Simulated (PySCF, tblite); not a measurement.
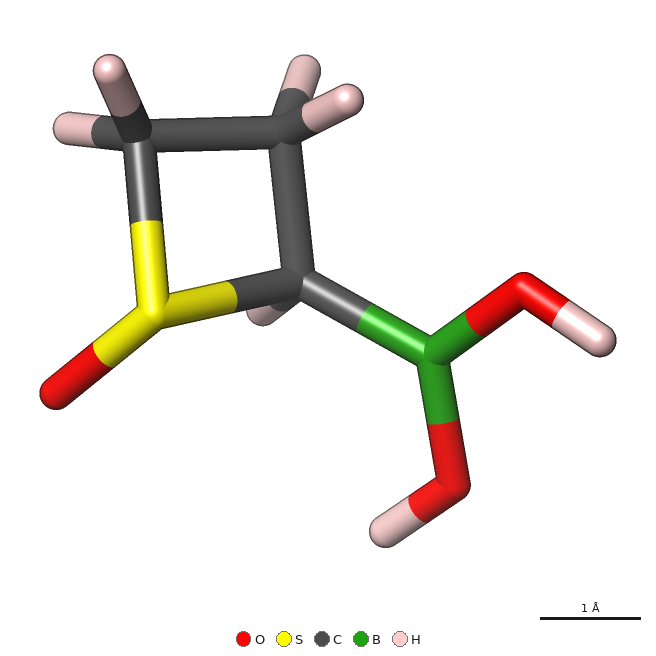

A stick model of a molecule. Every bond is drawn as one stick, whatever its order.

The computed structure is the end point of a GFN2-xTB optimisation. A GFN2-xTB frequency run at this geometry shows a minimum.

> What is the molecular formula?

C3H7BO3S, 15 atoms: 3 carbon, 7 hydrogen, 1 boron, 3 oxygen and 1 sulfur.

> How many bonds of each kind are drawn?

5 C–H, 2 C–S, 2 C–C, 2 B–O, 2 O–H, 1 O–S, 1 C–B.

More results for the same structure follow; atom numbers are the same in all pictures, views and colours differ.

### Shape

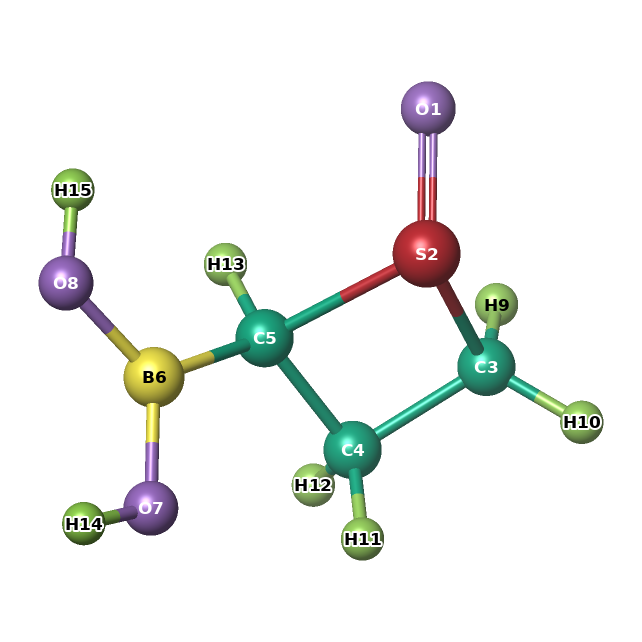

Numbered structure. A GFN2-xTB frequency run at this geometry shows a minimum.

Give these bond angles: O1–S2–C5, S2–C3–C4, S2–C3–H9, S2–C3–H10, C3–S2–C5, C3–C4–H11, C4–C3–H10, C4–C5–H13, C5–C4–H11, C5–C4–H12, C5–B6–O7, C5–B6–O8.

| angle | degrees |
| --- | --- |
| O1–S2–C5 | 108.8 |
| S2–C3–C4 | 91.0 |
| S2–C3–H9 | 108.8 |
| S2–C3–H10 | 114.4 |
| C3–S2–C5 | 75.0 |
| C3–C4–H11 | 111.4 |
| C4–C3–H10 | 117.0 |
| C4–C5–H13 | 110.9 |
| C5–C4–H11 | 109.9 |
| C5–C4–H12 | 114.5 |
| C5–B6–O7 | 118.7 |
| C5–B6–O8 | 122.6 |

### NMR shielding

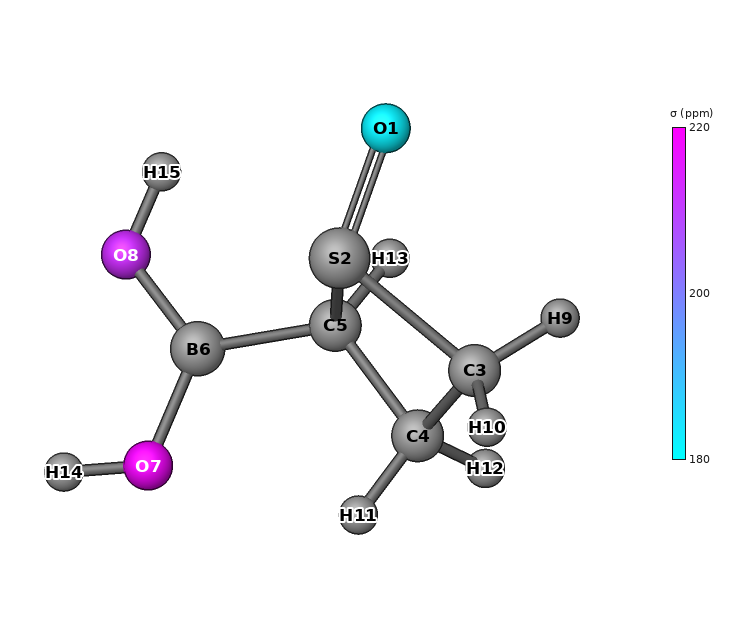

Atoms are coloured by their isotropic NMR shieldings (O only, the others grey). A GFN2-xTB frequency run at this geometry shows a minimum. Method: GIAO PBE0/pcSseg-1 NMR shielding, non-relativistic, gas phase (PySCF 2.14.0).

Give the isotropic NMR shieldings of the O atoms atom by atom.

| atom | σ (ppm) |
| --- | --- |
| O1 | 182.1 |
| O7 | 218.5 |
| O8 | 212.5 |

### Dipole moment

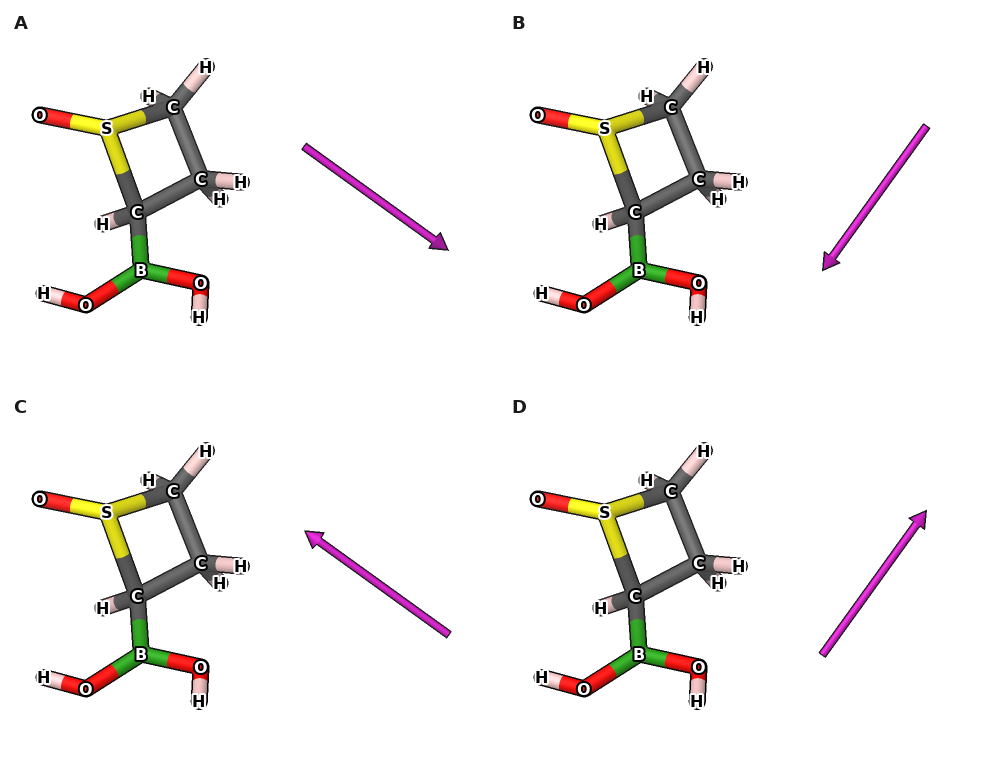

The same molecule four times, each with an arrow. A GFN2-xTB frequency run at this geometry shows a minimum. Method: PBE0/pcSseg-1, gas phase (PySCF 2.14.0).

> Which arrow points along the dipole moment, from the negative to the positive end?

A. The dipole moment is 2.69 D.

### Bond orders

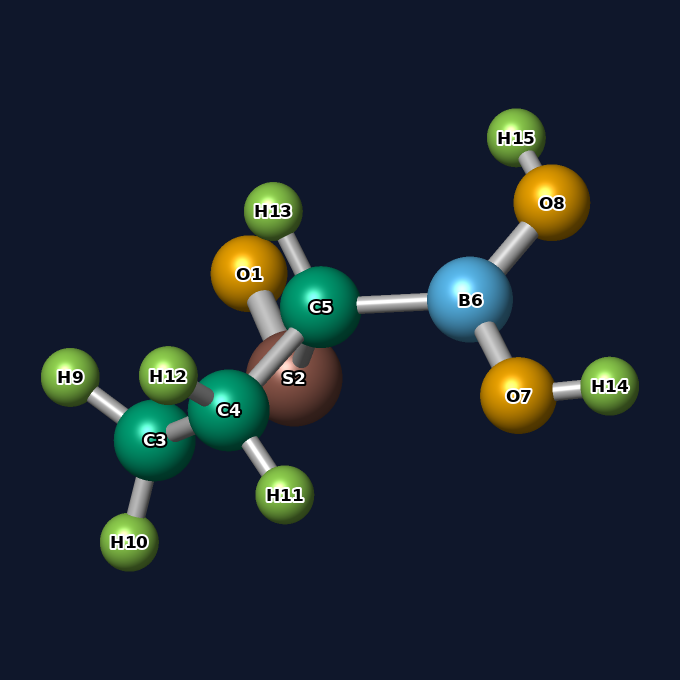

The thickness of each stick grows with its Mayer bond order. A GFN2-xTB frequency run at this geometry shows a minimum. Method: PBE0/pcSseg-1 (PySCF 2.14.0).

> Which bond between heavy atoms has the highest Mayer bond order?

O1–S2, 1.56, at a length of 1.463 Å.

List the Mayer bond orders of O1–S2, S2–C3, S2–C5, C3–C4, C4–C5, C5–B6, B6–O7, B6–O8 (bonds between heavy atoms, one of each equivalent set).

```
 bond  Mayer order  length (Å)
O1–S2         1.56       1.463
S2–C3         0.88       1.864
S2–C5         0.86       1.887
C3–C4         1.01       1.524
C4–C5         0.98       1.531
C5–B6         0.87       1.587
B6–O7         1.25       1.348
B6–O8         1.23       1.358
```

The geometry is semi-empirical. Around B such bond lengths and angles can be off by a tenth of an ångström or more and by several degrees, and values that hang on the shape move with them.

Wall time with 15 atoms in the input: PBE0/pcSseg-1 NMR shielding in PySCF, 1.7 min, on one thread of Intel Xeon at 2.5 GHz. Time covers all that its run computed. The hosts were shared, so the times are rough.
